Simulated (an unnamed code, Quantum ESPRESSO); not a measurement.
# Gate doping of 1T-SnSTe, 1 layer, part 2 of 7

Wanted: induced charge and band edges of 1T-SnSTe, 1 layer beside a charged plate.

Quantum ESPRESSO 7.5; plane-wave DFT, PBE, GBRV ultrasoft pseudopotentials; geometry by the unnamed code with PAW datasets.

So far: The starting structure; Relaxation with the unnamed code.

## Step 3: Ground state: neutral sheet, no gate

The neutral sheet is the reference for densities and bands.

Level of this step: plane-wave DFT, PBE, GBRV ultrasoft pseudopotentials (Quantum ESPRESSO 7.5).

File g0.in:

```
&control
  prefix = 'g0'
  outdir = './out'
  pseudo_dir = './pseudo'
  calculation = 'scf'
  tprnfor = .true.
  tefield = .true.
  dipfield = .true.
/
&system
  ibrav = 0
  nat = 3
  ntyp = 3
  ecutwfc = 40
  ecutrho = 200
  occupations = 'smearing'
  smearing = 'fd'
  degauss = 0.004
  edir = 3
  emaxpos = 0.225408
  eopreg = 0.01
  eamp = 0.0
  nbnd = 19
/
&electrons
  conv_thr = 1e-07
  mixing_beta = 0.4
  electron_maxstep = 120
  mixing_mode = 'local-TF'
/
ATOMIC_SPECIES
  Te  127.6000  te_pbe_v1.uspp.F.UPF
  Sn  118.7100  sn_pbe_v1.4.uspp.F.UPF
  S   32.0600  s_pbe_v1.4.uspp.F.UPF
CELL_PARAMETERS angstrom
  3.89644079418084 0.00000000000000 0.00000000000000
  -1.94822039709042 3.37441671210262 0.00000000000000
  0.00000000000000 0.00000000000000 24.43052284750000
ATOMIC_POSITIONS crystal
  Te  0.666666666667 0.333333333333 0.433313030586
  Sn  -0.000000000000 -0.000000000000 0.510818824891
  S   0.333333333333 0.666666666667 0.569000660523
K_POINTS automatic
  12 12 1 0 0 0
```

Run with:

```console
$ OMP_NUM_THREADS=1 mpirun -n 4 pw.x -nk 4 -in g0.in > g0.out
```

Output:

```text
Program PWSCF v.7.5 starts
[citation notice left out]

     Parallel version (MPI & OpenMP), running on       4 processor cores
     Number of MPI processes:                 4
     Threads/MPI process:                     1

     MPI processes distributed on     1 nodes
[...]
Current dimensions of program PWSCF are:
     Max number of different atomic species (ntypx) = 10
     Max number of k-points (npk) =  40000
     Max angular momentum in pseudopotentials (lmaxx) =  4
     Presently no symmetry can be used with electric field

     K-points division:     npool     =       4
     Subspace diagonalization in iterative solution of the eigenvalue problem:
     a serial algorithm will be used

     G-vector sticks info
     --------------------
     sticks:   dense  smooth     PW     G-vecs:    dense   smooth      PW
     Sum         745     595    199               103671    74099   13671

     Using Slab Decomposition

     bravais-lattice index     =            0
     lattice parameter (alat)  =       7.3632  a.u.
     unit-cell volume          =    2167.6849 (a.u.)^3
     number of atoms/cell      =            3
     number of atomic types    =            3
     number of electrons       =        26.00
     number of Kohn-Sham states=           19
     kinetic-energy cutoff     =      40.0000  Ry
     charge density cutoff     =     200.0000  Ry
     scf convergence threshold =      1.0E-07
     mixing beta               =       0.4000
     number of iterations used =            8  local-TF  mixing
     Exchange-correlation=  SLA  PW   PBX  PBC
                           (   1   4   3   4   0   0   0)

     celldm(1)=   7.363206  celldm(2)=   0.000000  celldm(3)=   0.000000
     celldm(4)=   0.000000  celldm(5)=   0.000000  celldm(6)=   0.000000

     crystal axes: (cart. coord. in units of alat)
               a(1) = (   1.000000   0.000000   0.000000 )
               a(2) = (  -0.500000   0.866025   0.000000 )
               a(3) = (   0.000000   0.000000   6.269959 )

     reciprocal axes: (cart. coord. in units 2 pi/alat)
               b(1) = (  1.000000  0.577350 -0.000000 )
               b(2) = (  0.000000  1.154701  0.000000 )
               b(3) = (  0.000000 -0.000000  0.159491 )

     PseudoPot. # 1 for Te read from file:
     ./pseudo/te_pbe_v1.uspp.F.UPF
     Pseudo is Ultrasoft + core correction, Zval =  6.0
     Generated by new atomic code, or converted to UPF format
     Using radial grid of  891 points,  5 beta functions with:
                l(1) =   0
                l(2) =   0
                l(3) =   1
                l(4) =   1
                l(5) =   2
     Q(r) pseudized with  6 coefficients,  rinner =    1.800   1.800   1.800
                                                       1.800   1.800

     PseudoPot. # 2 for Sn read from file:
     ./pseudo/sn_pbe_v1.4.uspp.F.UPF
     Pseudo is Ultrasoft + core correction, Zval = 14.0
     Generated by new atomic code, or converted to UPF format
     Using radial grid of  891 points,  6 beta functions with:
                l(1) =   0
                l(2) =   0
                l(3) =   1
                l(4) =   1
                l(5) =   2
                l(6) =   2
     Q(r) pseudized with  8 coefficients,  rinner =    1.350   1.350   1.350
                                                       1.350   1.350

     PseudoPot. # 3 for S  read from file:
     ./pseudo/s_pbe_v1.4.uspp.F.UPF
     Pseudo is Ultrasoft + core correction, Zval =  6.0
     Generated by new atomic code, or converted to UPF format
     Using radial grid of  907 points,  6 beta functions with:
                l(1) =   0
                l(2) =   0
                l(3) =   1
                l(4) =   1
                l(5) =   2
                l(6) =   2
     Q(r) pseudized with  8 coefficients,  rinner =    1.300   1.300   1.300
                                                       1.300   1.300

     atomic species   valence    mass     pseudopotential
     Te                6.00   127.60000     Te( 1.00)
     Sn               14.00   118.71000     Sn( 1.00)
     S                 6.00    32.06000     S ( 1.00)

     No symmetry found

   Cartesian axes

     site n.     atom                  positions (alat units)
         1        Te     tau(   1) = (   0.5000000   0.2886751   2.7168548  )
         2        Sn     tau(   2) = (   0.0000000   0.0000000   3.2028129  )
         3        S      tau(   3) = (  -0.0000000   0.5773503   3.5676106  )

     number of k points=    74  Fermi-Dirac smearing, width (Ry)=  0.0040
                       cart. coord. in units 2pi/alat
        k(    1) = (   0.0000000   0.0000000   0.0000000), wk =   0.0138889
        k(    2) = (   0.0000000   0.0962250   0.0000000), wk =   0.0277778
        k(    3) = (   0.0000000   0.1924501   0.0000000), wk =   0.0277778
        k(    4) = (   0.0000000   0.2886751   0.0000000), wk =   0.0277778
        k(    5) = (   0.0000000   0.3849002   0.0000000), wk =   0.0277778
        k(    6) = (   0.0000000   0.4811252   0.0000000), wk =   0.0277778
        k(    7) = (   0.0000000  -0.5773503   0.0000000), wk =   0.0138889
        k(    8) = (   0.0833333   0.0481125   0.0000000), wk =   0.0277778
        k(    9) = (   0.0833333   0.1443376   0.0000000), wk =   0.0277778
        k(   10) = (   0.0833333   0.2405626   0.0000000), wk =   0.0277778
[...]
k(   74) = (  -0.5000000  -0.8660254   0.0000000), wk =   0.0138889

     Dense  grid:   103671 G-vectors     FFT dimensions: (  36,  36, 216)

     Smooth grid:    74099 G-vectors     FFT dimensions: (  30,  30, 192)

     Initial potential from superposition of free atoms

     starting charge      24.9997, renormalised to      26.0000

     negative rho (up, down):  2.632E-04 0.000E+00

     Adding external electric field

     Computed dipole along edir(3) :
        Dipole                0.2133 Ry au,          0.5421 Debye
        Dipole field          0.0012 Ry au,

        Potential amp.       -0.1130 Ry
        Total length         45.7053 bohr

     Starting wfcs are   17 randomized atomic wfcs +    2 random wfcs

     Self-consistent Calculation

     iteration #  1     ecut=    40.00 Ry     beta= 0.40
     Davidson diagonalization with overlap
     ethr =  1.00E-02,  avg # of iterations =  8.5

[...]
total energy              =    -209.86766396 Ry
     estimated scf accuracy    <       0.00484994 Ry

     iteration #  5     ecut=    40.00 Ry     beta= 0.40
[...]
negative rho (up, down):  7.154E-03 0.000E+00

[...]
Dipole               -0.1467 Ry au,         -0.3728 Debye
[...]
total energy              =    -209.86772096 Ry
     estimated scf accuracy    <       0.00152933 Ry

     iteration #  6     ecut=    40.00 Ry     beta= 0.40
[...]
negative rho (up, down):  4.637E-03 0.000E+00

[...]
Dipole               -0.1460 Ry au,         -0.3711 Debye
[...]
total energy              =    -209.86779634 Ry
     estimated scf accuracy    <       0.00055436 Ry

     iteration #  7     ecut=    40.00 Ry     beta= 0.40
[...]
c_bands:  1 eigenvalues not converged
[...]
negative rho (up, down):  3.787E-03 0.000E+00

[...]
Dipole               -0.1423 Ry au,         -0.3618 Debye
[...]
total energy              =    -209.86790567 Ry
     estimated scf accuracy    <       0.00027959 Ry

     iteration #  8     ecut=    40.00 Ry     beta= 0.40
[...]
negative rho (up, down):  1.198E-03 0.000E+00

[...]
Dipole               -0.1092 Ry au,         -0.2775 Debye
[...]
total energy              =    -209.86788727 Ry
     estimated scf accuracy    <       0.00010426 Ry

     iteration #  9     ecut=    40.00 Ry     beta= 0.40
[...]
negative rho (up, down):  1.522E-04 0.000E+00

[...]
Dipole               -0.0934 Ry au,         -0.2373 Debye
[...]
total energy              =    -209.86788198 Ry
     estimated scf accuracy    <       0.00026909 Ry

     iteration # 10     ecut=    40.00 Ry     beta= 0.40
[...]
negative rho (up, down):  4.962E-05 0.000E+00

[...]
Dipole               -0.0914 Ry au,         -0.2322 Debye
[...]
total energy              =    -209.86787125 Ry
     estimated scf accuracy    <       0.00012870 Ry

     iteration # 11     ecut=    40.00 Ry     beta= 0.40
[...]
negative rho (up, down):  4.126E-05 0.000E+00

[...]
Dipole               -0.1003 Ry au,         -0.2549 Debye
[...]
total energy              =    -209.86786073 Ry
     estimated scf accuracy    <       0.00004667 Ry

     iteration # 12     ecut=    40.00 Ry     beta= 0.40
[...]
negative rho (up, down):  4.269E-05 0.000E+00

[...]
Dipole               -0.0992 Ry au,         -0.2522 Debye
[...]
total energy              =    -209.86786532 Ry
     estimated scf accuracy    <       0.00000191 Ry

     iteration # 13     ecut=    40.00 Ry     beta= 0.40
[...]
negative rho (up, down):  4.322E-05 0.000E+00

[...]
Dipole               -0.0990 Ry au,         -0.2517 Debye
[...]
total energy              =    -209.86786613 Ry
     estimated scf accuracy    <       0.00000034 Ry

     iteration # 14     ecut=    40.00 Ry     beta= 0.40
[...]
negative rho (up, down):  4.893E-05 0.000E+00

[...]
Dipole               -0.0987 Ry au,         -0.2509 Debye
[...]
total energy              =    -209.86786619 Ry
     estimated scf accuracy    <       0.00000019 Ry

     iteration # 15     ecut=    40.00 Ry     beta= 0.40
[...]
negative rho (up, down):  7.939E-05 0.000E+00

[...]
Dipole               -0.0969 Ry au,         -0.2464 Debye
[...]
End of self-consistent calculation

          k = 0.0000 0.0000 0.0000 (  9351 PWs)   bands (ev):

   -24.0448 -24.0448 -24.0188 -24.0075 -24.0075 -15.8306 -13.8998  -8.3521
    -4.1391  -4.0921  -4.0921  -2.0047  -2.0047  -1.7799   0.7158   1.4250
     1.4250   2.3064   2.8963

          k = 0.0000 0.0962 0.0000 (  9315 PWs)   bands (ev):

   -24.0467 -24.0427 -24.0172 -24.0088 -24.0074 -15.7706 -13.8412  -8.3620
    -4.4976  -4.1911  -4.1075  -2.6306  -2.0878  -1.4208   0.9602   1.4198
     1.5784   2.4847   2.9923

          k = 0.0000 0.1925 0.0000 (  9279 PWs)   bands (ev):

   -24.0524 -24.0372 -24.0145 -24.0105 -24.0066 -15.5968 -13.6732  -8.4322
    -5.2649  -4.4407  -4.0635  -3.6149  -2.2897  -1.1124   0.7699   1.9249
     2.0078   2.8047   3.2650

          k = 0.0000 0.2887 0.0000 (  9285 PWs)   bands (ev):

   -24.0610 -24.0314 -24.0180 -24.0047 -24.0039 -15.3315 -13.4205  -8.6686
    -5.9661  -4.7431  -4.6317  -3.8173  -2.5258  -1.3970   0.8862   2.2385
     2.2636   2.9477   3.4925

          k = 0.0000 0.3849 0.0000 (  9281 PWs)   bands (ev):

   -24.0701 -24.0280 -24.0220 -23.9987 -23.9979 -15.0224 -13.1311  -9.1051
    -6.5239  -5.1165  -5.0121  -3.7185  -2.7316  -1.9219   1.0171   2.0656
     2.3913   2.8114   3.7528

          k = 0.0000 0.4811 0.0000 (  9245 PWs)   bands (ev):

   -24.0770 -24.0268 -24.0248 -23.9936 -23.9927 -14.7558 -12.8846  -9.5500
    -6.9567  -5.2045  -5.1927  -3.6834  -2.8685  -2.3310   1.0154   1.8890
     2.4256   2.4939   4.3859

[...]
the Fermi energy is    -2.2262 ev

!    total energy              =    -209.86786619 Ry
     estimated scf accuracy    <       0.00000008 Ry
     smearing contrib. (-TS)   =      -0.00081902 Ry
     internal energy E=F+TS    =    -209.86704718 Ry

     The total energy is F=E-TS. E is the sum of the following terms:
     one-electron contribution =   -1006.23117899 Ry
     hartree contribution      =     508.95027923 Ry
     xc contribution           =     -65.85546544 Ry
     ewald contribution        =     353.26926356 Ry
     electric field correction =       0.00005446 Ry

     convergence has been achieved in  15 iterations

     negative rho (up, down):  7.939E-05 0.000E+00

     Forces acting on atoms (cartesian axes, Ry/au):

     atom    1 type  1   force =     0.00000045    0.00000006   -0.00022747
     atom    2 type  2   force =    -0.00000101    0.00000011    0.00040532
     atom    3 type  3   force =     0.00000056   -0.00000017   -0.00017785

     Total force =     0.000498     Total SCF correction =     0.000649
     SCF correction compared to forces is large: reduce conv_thr to get better values

[...]
=------------------------------------------------------------------------------=
   JOB DONE.
=------------------------------------------------------------------------------=
[key lines of the parts left out:]
Dipole field         -0.0006 Ry au,
```

Read from the output:

```
free energy                          : -2855.3978 eV
energy at zero smearing              : -2855.3922 eV
Fermi energy                         : -2.226 eV
dipole along the normal              : -0.05130 e·Å
valence top, on the run's zero       : -2.005 eV
conduction bottom, on the run's zero : -2.475 eV
```

By band count these two levels touch or overlap: there is no gap, and they are no band edges.

The run needed 15 iterations to bring the estimated error under 1e-07 Ry.

## Step 4: Valence density

plot_num = 0 writes the valence density.

File g0.rho.in:

```
&inputpp
  prefix = 'g0'
  outdir = './out'
  filplot = 'g0.rho.dat'
  plot_num = 0
/
```

Run with:

```console
$ OMP_NUM_THREADS=1 mpirun -n 4 pp.x -in g0.rho.in > g0.rho.out
```

Output:

```text
[banner, memory and clock lines left out]
Program POST-PROC v.7.5 starts

          URL

     ./out/g0.save/

     IMPORTANT: XC functional enforced from input :
     Exchange-correlation= PBE
                           (   1   4   3   4   0   0   0)
     Any further DFT definition will be discarded
     Please, verify this is what you really want

     negative rho (up, down):  7.939E-05 0.000E+00

     Adding external electric field

     Computed dipole along edir(3) :
        Dipole               -0.0969 Ry au,         -0.2464 Debye
        Dipole field         -0.0006 Ry au,

        Potential amp.        0.0514 Ry
        Total length         45.7053 bohr

     Calling punch_plot, plot_num =   0
     Writing data to file  g0.rho.dat
     Message from routine chdens:
     namelist plot not found or invalid, exiting
```

Numbers from this step:

| Property | Result |
| --- | --- |
| electrons by integration | 26.00 e |

Mean over planes. The valence density, planar mean by z:

| z (Å) | valence density, planar mean (e/Å³) |
| --- | --- |
| 6 | 6.0e-6 |
| 7 | 1.0e-4 |
| 8 | 0.00171 |
| 9 | 0.0280 |
| 10 | 0.189 |
| 11 | 0.236 |
| 12 | 0.504 |
| 13 | 0.507 |
| 14 | 0.300 |
| 15 | 0.0625 |
| 16 | 0.00284 |
| 17 | 1.3e-4 |
| 18 | 6.5e-6 |

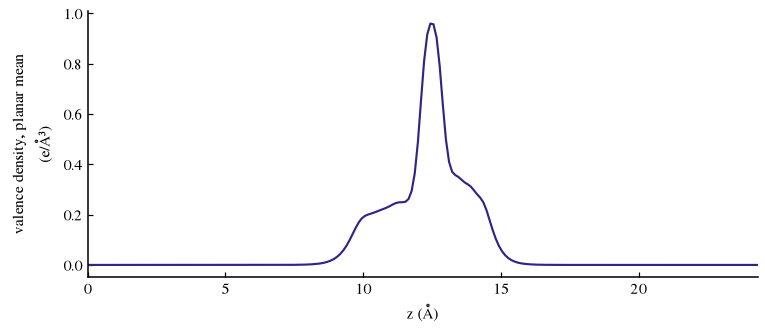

Valence density, planar mean, plotted against z.

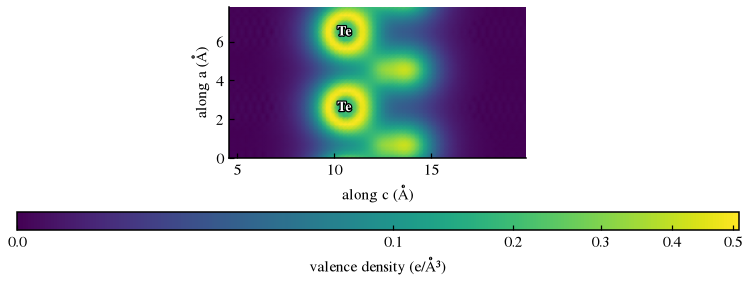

Valence density in the ca plane at fractional y = 0.333, with atoms of Te within 0.2 Å of it. It is the smooth field of the valence electrons, not physical close to the nuclei. The colour scale is stretched toward low values. The far vacuum is left out of the map.

## Step 5: Electrostatic potential

The neutral sheet's potential is written as the reference.

File g0.pot.in:

```
&inputpp
  prefix = 'g0'
  outdir = './out'
  filplot = 'g0.pot.dat'
  plot_num = 11
/
```

Run with:

```console
$ OMP_NUM_THREADS=1 mpirun -n 4 pp.x -in g0.pot.in > g0.pot.out
```

[end of part 2 of 7]

[Logs are printed without paths, hosts, clocks, repeated set-up lines and the standing remarks that a program may print on its own settings, such as how far it seeks lower states.]

[Hosts, paths, dates, database ids (printed as entryN), source tags and the programs' standing remarks are cut or masked in the printed files.]

[Maps of the electrostatic potential energy from the unnamed code leave out the sawtooth potential of an applied field or a dipole correction, so their vacuum need not be flat; planar profiles and work functions include it.]
